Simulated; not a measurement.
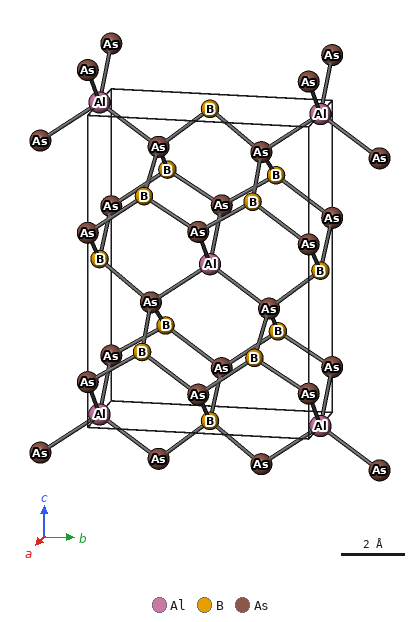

Fig. 1: The structure as given in the input (ball-and-stick view of the cell 2 times as large as that of the calculation, set on its symmetry axes, seen slightly off an axis; bonded neighbours outside the cell are drawn too).

# Band-structure calculation of AlB₃As₄

The run: band-structure calculation of AlB₃As₄ (8 atoms in the cell). Method and program: DFT PBE, scalar-relativistic, plane waves, PAW, no spin polarisation.

The structure was made by a generator, so it may or may not be a known phase.

### The program's output
```
scf.n_extra_bands = 20 over 36 filled bands (N_el = 72.0): the run solves 56 bands
Engine: dft, x86_64-unknown-linux-gnu
Pseudopotentials: kind: paw
Pseudopotential: Al, paw, valence charge 3, recommended cutoff 420 eV (normal), Al.paw
Pseudopotential: B, paw, valence charge 3, recommended cutoff 420 eV (normal), B.paw
Pseudopotential: As, paw, valence charge 15, recommended cutoff 420 eV (normal), As.paw
Functional definition: PBE
  parameter kappa = 0.804
  parameter beta = 0.06672455060314922
  exchange = pbe_x(kappa = kappa, mu = beta*pi^2/3)
  correlation = pbe_c(beta = beta)
Crystal: 8 atoms, lattice volume = 130.501 Å³
Basis set: ecut = 420 eV, 2523 PW (Γ), exchange–correlation on 48×90×90 points (8 copies of the dense FFT grid, shifted against one another)
Bands: 56, of which v1, the nominal top of the filled ones, is band 36 counted from 1 (35 counted from 0)
Symmetry: 4 space group operations
Space group: Amm2 (ITA 38), of the structure as read, at distance tolerance 5.1e-5 Å
k-points: 78 of 360 (time reversal used)
Non-local potential: Al, projectors of the file, l = 0: 2, l = 1: 2, l = 2: 1
Non-local potential: B, projectors of the file, l = 0: 2, l = 1: 2, l = 2: 1
Non-local potential: As, projectors of the file, l = 0: 2, l = 1: 2, l = 2: 3, l = 3: 1
PAW form: soft (Blöchl's): semilocal exchange-correlation on the pseudo side does not see the compensation charge
PAW one-centre angular grid: Al, 110 points (default); XC on 64 Gauss nodes
PAW one-centre angular grid: B, 110 points (default); XC on 64 Gauss nodes
PAW one-centre angular grid: As, 590 points (default); XC on 64 Gauss nodes
Initial density: superposition of atomic densities (neutral atoms: chi_scale 0, normalization atom), corrected by the library's trained network
Initial wavefunctions: pseudopotential atomic-orbital guess
Functional: x = pbe(κ = 0.804, μ = 0.2195149727645171), c = pbe(β = 0.06672455060314922)
SCF iter   1: F=—  HF=-20429.233980 eV  |F-HF|=—  |Δ(HF+E_count)|=         —  Δρ=2.18e-3  dr2=1.39e-2  ethr=1.77e-3  ⟨swp⟩=6.0  Hψ=18627  notcnv=0  defer=236
preconditioner: auto → Resta (q_TF=auto, 2.471 Å⁻¹)  ε∞=3.3  [insulator: Δε(μ)=0.440 eV  Ē_g=12.231 eV  σ=0.020 eV  W_gap=1.00  n_scr=32 (ndim 8)  ℏωp=18.4 eV  f_vac=0.002  D(μ)=0.00/eV (n_scr^D=0)  ε∞_Penn≈3.3]
SCF iter   2: F=—  HF=-20429.230770 eV  |F-HF|=—  |Δ(HF+E_count)|=   3.21e-3  Δρ=1.07e-3  dr2=2.23e-3  ethr=1.93e-5  ⟨swp⟩=2.0  Hψ=5514  notcnv=0  defer=1092
SCF iter   3: F=—  HF=-20429.230709 eV  |F-HF|=—  |Δ(HF+E_count)|=   6.11e-5  Δρ=3.58e-4  dr2=2.40e-4  ethr=3.10e-6  ⟨swp⟩=2.0  Hψ=4438  notcnv=0  defer=1092
SCF iter   4: F=—  HF=-20429.230745 eV  |F-HF|=—  |Δ(HF+E_count)|=   3.64e-5  Δρ=1.18e-4  dr2=2.72e-5  ethr=3.33e-7  ⟨swp⟩=2.0  Hψ=6084  notcnv=0  defer=1092
SCF iter   5: F=—  HF=-20429.230799 eV  |F-HF|=—  |Δ(HF+E_count)|=   5.41e-5  Δρ=4.90e-5  dr2=3.68e-6  ethr=3.78e-8  ⟨swp⟩=2.0  Hψ=6084  notcnv=0  defer=1092
SCF iter   6: F=—  HF=-20429.230802 eV  |F-HF|=—  |Δ(HF+E_count)|=   3.21e-6  Δρ=1.36e-5  dr2=3.22e-7  ethr=5.11e-9  ⟨swp⟩=2.0  Hψ=4523  notcnv=0  defer=1092
SCF iter   7: F=-20429.230803 eV  HF=-20429.230803 eV  |F-HF|=1.21e-8  |Δ(HF+E_count)|=   1.98e-7  Δρ=3.40e-6  dr2=1.68e-8  ethr=1.39e-10  ⟨swp⟩=13.8  Hψ=29362  notcnv=0
SCF 1 converged in 7 iterations: F = -20429.230803 eV  dr2 = 1.68e-8
  greatest PAW one-centre occupation: 0.999 electrons in one spin orbital (limit 2), on the As atom at site 4 (counted from 0), in its partial waves of l = 2
NSCF: frozen V_eff on 158 k-points
NSCF: frozen V_eff on 200 k-points
SCF converged after 7 iterations
Free energy (F): -20429.230803 eV
Harris-Foulkes:  -20429.230803 eV  (|F-HF|=1.21e-8)
Internal energy: -20429.230803 eV  (E = F + TS)
E sigma→0 (E₀):  -20429.230803 eV
Fermi energy:    9.904439 eV
--- Per-component energies (eV) ---
  E_band       = -947.462863
  E_kinetic    = 574.035441
  E_local      = -7504.496867  (includes V_loc(G=0)·N_el)
  E_nonlocal   = -2632.968617
  E_hartree    = 4082.060872
  E_xc         = -450.328375
  E_vxc        = -457.302734  (∫ρ·V_xc dr)
  E_paw        = -8048.502497  (= ΣΔE_a)
  E_vpaw       = 909.148259  (= ΣTr[D̂ρ^β])
  E_aug_tail   = 0.000017  (compensation charges beyond the density's cutoff)
  E_ewald      = -6449.030778
  E_smearing   = -0.000000  (= −TS)
  E_closure    = -0.000000  (closes the sum)
  Σ components = -20429.230803   (vs F -20429.230803, Δ=0.00e0)
--- Forces (eV/Å), atoms counted from 1 ---
  atom   1  Al     0.00000000    -0.00000000    -0.00182224
  atom   2  B      0.00000000    -0.00346633     0.00328992
  atom   3  B      0.00000000     0.00346633     0.00328992
  atom   4  B      0.00000000     0.00000000     0.00615823
  atom   5  As     0.00000000     0.00000000    -0.00440951
  atom   6  As     0.00000000    -0.00000000    -0.00022821
  atom   7  As     0.00000000    -0.00156089    -0.00314122
  atom   8  As     0.00000000     0.00156089    -0.00314122
  max |Σ_I F_I| component: 4.32e-6 eV/Å
--- Stress (GPa, compression-positive) ---
       -0.005817       0.000000       0.000000
        0.000000       0.006849       0.000000
        0.000000       0.000000      -0.001172
  P = ⅓ Tr σ = -0.0000 GPa (-0.000 kbar)
--- Band table (eV; the first three rows and the last of 78) ---
  k-point 0: bands = ["-26.7209", "-26.7192", "-26.7147", "-26.7109", "-26.7106", "-26.2972", "-26.2947", "-26.2923", "-26.2918", "-26.2709", "-26.2679", "-26.2666", "-26.2639", "-26.2624", "-26.2621", "-25.8330", "-25.8257", "-25.7968", "-25.7809", "-25.7799", "-5.0075", "-2.8162", "-2.5868", "-1.6296", "1.2610", "1.4024", "1.9948", "5.5855", "5.6848", "7.1910", "7.4313", "7.6050", "7.9973", "9.2466", "9.2489", "9.6806", "10.3201", "10.6079", "10.7626", "10.9518", "12.2672", "12.3784", "12.4272", "13.2454", "13.5165", "13.7413", "13.9111", "14.2187", "17.2673", "17.8549", "18.0425", "19.4337", "19.5093", "20.1289", "20.2183", "20.6627"]
  k-point 1: bands = ["-26.7209", "-26.7192", "-26.7146", "-26.7109", "-26.7106", "-26.2971", "-26.2947", "-26.2923", "-26.2918", "-26.2708", "-26.2680", "-26.2665", "-26.2638", "-26.2625", "-26.2623", "-25.8330", "-25.8257", "-25.7968", "-25.7809", "-25.7799", "-4.9177", "-3.0363", "-2.5952", "-1.7255", "1.4364", "1.6609", "2.3222", "5.2748", "5.7626", "6.8919", "7.1139", "7.5782", "7.9371", "8.3060", "9.0950", "9.5599", "10.5439", "10.8663", "11.1157", "11.4079", "12.4507", "12.6365", "12.6560", "13.3902", "13.6626", "13.8248", "14.0758", "14.5143", "17.2030", "17.8487", "18.3871", "19.0520", "19.2051", "19.6060", "19.8273", "20.0785"]
  k-point 2: bands = ["-26.7209", "-26.7192", "-26.7146", "-26.7109", "-26.7106", "-26.2969", "-26.2949", "-26.2922", "-26.2918", "-26.2704", "-26.2683", "-26.2662", "-26.2637", "-26.2628", "-26.2626", "-25.8330", "-25.8257", "-25.7968", "-25.7809", "-25.7799", "-4.6630", "-3.5526", "-2.5229", "-1.9399", "1.7493", "2.2072", "3.2512", "4.7997", "5.7616", "5.9759", "6.7303", "6.8591", "7.6989", "7.8830", "8.7937", "9.3344", "10.8402", "10.9672", "11.6098", "12.3753", "12.8341", "13.0246", "13.0614", "13.6598", "13.8820", "13.9376", "15.3196", "15.3531", "16.4154", "16.9434", "18.0999", "18.7949", "18.9313", "19.1518", "19.3803", "19.4592"]
  k-point 77: bands = ["-26.7190", "-26.7182", "-26.7163", "-26.7123", "-26.7069", "-26.2939", "-26.2933", "-26.2922", "-26.2897", "-26.2698", "-26.2657", "-26.2656", "-26.2655", "-26.2641", "-26.2621", "-25.8328", "-25.8253", "-25.7986", "-25.7825", "-25.7738", "-2.6918", "-2.6696", "-1.6210", "-1.6088", "1.1102", "1.3368", "1.4095", "2.5702", "5.4988", "5.5768", "5.6670", "5.7181", "7.1574", "7.6497", "7.8663", "8.1324", "10.1283", "10.4492", "10.6355", "10.6980", "10.7275", "12.1355", "13.4087", "13.4848", "13.7434", "13.8932", "17.1600", "17.6814", "18.9736", "18.9794", "19.2916", "19.6458", "20.1449", "21.0597", "21.3431", "21.8469"]
--- Löwdin populations: 8 sites ---
  site symbol       q [e]
     0     Al      2.6997
     1      B      3.4705
     2      B      3.4705
     3      B      3.4783
     4     As     14.4992
     5     As     14.8796
     6     As     14.6656
     7     As     14.6656
  spilling = 0.002375 (of n_electrons = 72.000000)
--- Bader charges: 8 sites ---
  site symbol  charge [e]  shift [e]
     0     Al      2.0614     0.0005
     1      B      0.1485     0.0106
     2      B      0.1485     0.0106
     3      B      0.1216     0.0096
     4     As     -0.0979     0.0066
     5     As     -1.1411     0.0076
     6     As     -0.6205     0.0086
     7     As     -0.6205     0.0086
  estimated error of the sums over rays = 4.4e-4 e
```

### File bader_charges.tsv
```
# site	symbol	x_ang	y_ang	z_ang	partial_charge_e	electrons	volume_ang3	relative_density_drop	shared_charge_e	partial_wave_shift_e
# quadrature_error_electrons = 4.4e-4
0	Al	1.7740	0.0000	10.2213	2.06144	10.93856	6.32	-	2.06144	0.00053
1	B	0.0000	1.7662	2.5658	0.14852	4.85148	10.14	-	0.14852	0.01063
2	B	0.0000	-1.7662	2.5658	0.14849	4.85151	10.14	-	0.14849	0.01063
3	B	1.7740	0.0000	5.0857	0.12159	4.87841	10.52	-	0.12159	0.00956
4	As	0.0000	0.0000	6.3811	-0.09791	33.09791	21.88	-	-0.09791	0.00662
5	As	0.0000	0.0000	1.4863	-1.14111	34.14111	24.93	-	-1.14111	0.00755
6	As	1.7740	-1.6719	3.7531	-0.62051	33.62051	23.29	-	-0.62051	0.00859
7	As	1.7740	1.6719	3.7531	-0.62051	33.62051	23.29	-	-0.62051	0.00859
```

### File populations.tsv
```
# site	symbol	l	j	q
# orbitals = lowdin
# n_electrons = 72.000000
# spilling = 0.002375
0	Al	0_3S	-	0.843935
0	Al	1_3P	-	1.855780
1	B	0_2S	-	0.959458
1	B	1_2P	-	2.511049
2	B	0_2S	-	0.959458
2	B	1_2P	-	2.511049
3	B	0_2S	-	0.976423
3	B	1_2P	-	2.501870
4	As	0_4S	-	1.437341
4	As	1_4P	-	3.065252
4	As	2_3D	-	9.996640
5	As	0_4S	-	1.344733
5	As	1_4P	-	3.541334
5	As	2_3D	-	9.993486
6	As	0_4S	-	1.373928
6	As	1_4P	-	3.296715
6	As	2_3D	-	9.994949
7	As	0_4S	-	1.373928
7	As	1_4P	-	3.296715
7	As	2_3D	-	9.994949
```

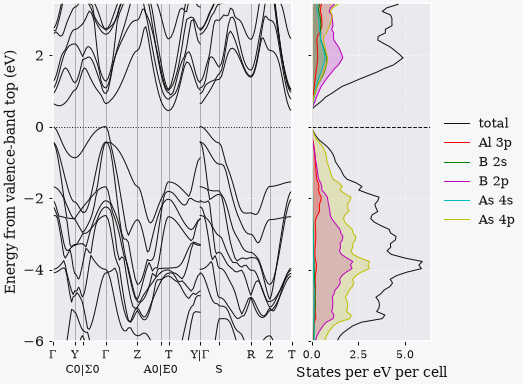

Fig. 2: Band structure along Γ–Y–C0|Σ0–Γ–Z–A0|E0–T–Y|Γ–S–R–Z–T and density of states (projected on Löwdin-orthogonalised atomic shells), with energies from the valence-band top. There is a gap of 0.45 eV on this path, indirect, from Γ to T.

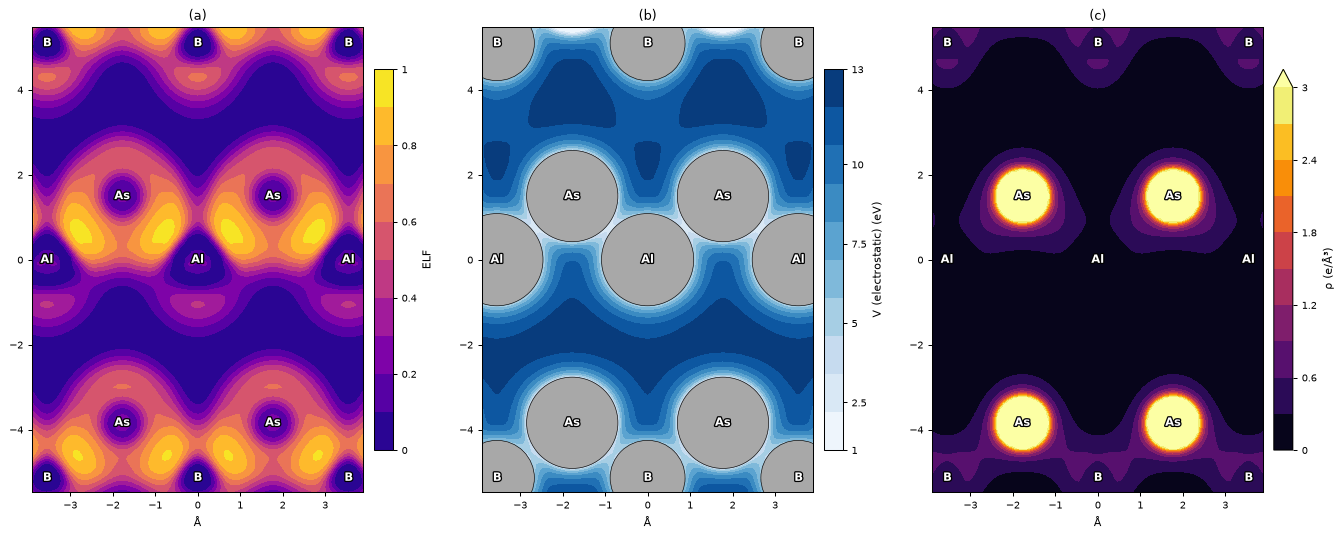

Fig. 3: (a) ELF; (b) electrostatic potential (local pseudopotential plus Hartree) felt by an electron; (c) valence pseudo-density on the (010) plane of the conventional cell. Grey discs, where drawn, cover atomic cores. Atoms in the plane: Al, B and As. Al–As (2.32 Å): ρ at the midpoint is about 0.59 e/Å³; the ELF peaks at about 0.95 between the atoms, as expected for localised, shared-pair bonding. B–As (2.20 Å): ρ at the midpoint is about 0.65 e/Å³; the ELF peaks at about 0.90 between the atoms, as expected for localised, shared-pair bonding. Away from the nuclei the density in this plane falls to 0.02 e/Å³ at its lowest. Outside the cores the potential energy rises away from the atoms and is highest about 2.1 Å from the nearest atoms; outside the discs it spans about 11 eV, and its zero is arbitrary. The fields are those of the smooth PAW valence density.

This output came from the following input.

### Input
```yaml
crystal:
  lattice:
    - [3.5480059338, 0.0, 0.0]
    - [0.0, 3.594749332, 5.1160200655]
    - [0.0, -3.594749332, 5.1160200655]
  atoms:
    - { symbol: Al, position: [0.5, 0.9989545573, 0.9989545573] }
    - { symbol: B, position: [0.0, 0.4964165219, 0.0051011417] }
    - { symbol: B, position: [0.0, 0.0051011417, 0.4964165219] }
    - { symbol: B, position: [0.5, 0.4970351765, 0.4970351765] }
    - { symbol: As, position: [0.0, 0.6236437873, 0.6236437873] }
    - { symbol: As, position: [0.0, 0.145258208, 0.145258208] }
    - { symbol: As, position: [0.5, 0.1342484786, 0.5993421285] }
    - { symbol: As, position: [0.5, 0.5993421285, 0.1342484786] }
basis:
  ecutwfc: 420
kpoints:
  mp_grid: { grid: [10, 6, 6] }
  band_path:
    path:
      - [[0.0, 0.0, 0.0], [0.0, 0.5, 0.5], [0.0, 0.62657227, 0.37342773]]
      - [[0.0, 0.37342773, -0.37342773], [0.0, 0.0, 0.0], [0.5, 0.0, 0.0], [0.5, 0.37342773, -0.37342773]]
      - [[0.5, 0.62657227, 0.37342773], [0.5, 0.5, 0.5], [0.0, 0.5, 0.5]]
      - [[0.0, 0.0, 0.0], [0.0, 0.5, 0.0], [0.5, 0.5, 0.0], [0.5, 0.0, 0.0], [0.5, 0.5, 0.5]]
    npoints: 14
hamiltonian:
  xc: pbe
scf:
  occupations: { method: gaussian, width: 0.02 }
  n_extra_bands: 20
output:
  forces: true
  stress: true
  eigenvalues: true
  populations: true
  dos: { projected: true, de: 0.02, nscf_kmesh: { grid: [15, 9, 9] } }
  bader: true
  write_density: true
  write_potential: true
  elf: true
  volumetric_format: npy
```

Launch command:
```bash
dft run input.yaml --threads 1 --pin off --max-ram 2560MiB --backend cpu --events-out ev --progress --plain --runs-dir out
```

### Summary

```csv
quantity,value
outcome,converged
space group (tolerance 0.01 Å),Amm2 (38)
electrons treated,72
free energy,−20429.2308 eV
Fermi energy,9.904 eV
gap on the k-point mesh,0.45 eV
gap on the band path,0.45 eV
pressure,0.00 GPa
largest force (length of the vector),0.006 eV/Å
hardware,"1 thread of Intel Xeon @ 2.50GHz (Skylake/Cascade Lake), 189 GiB of memory available, shared host"
wall time,12 min
peak memory,1 GiB
```
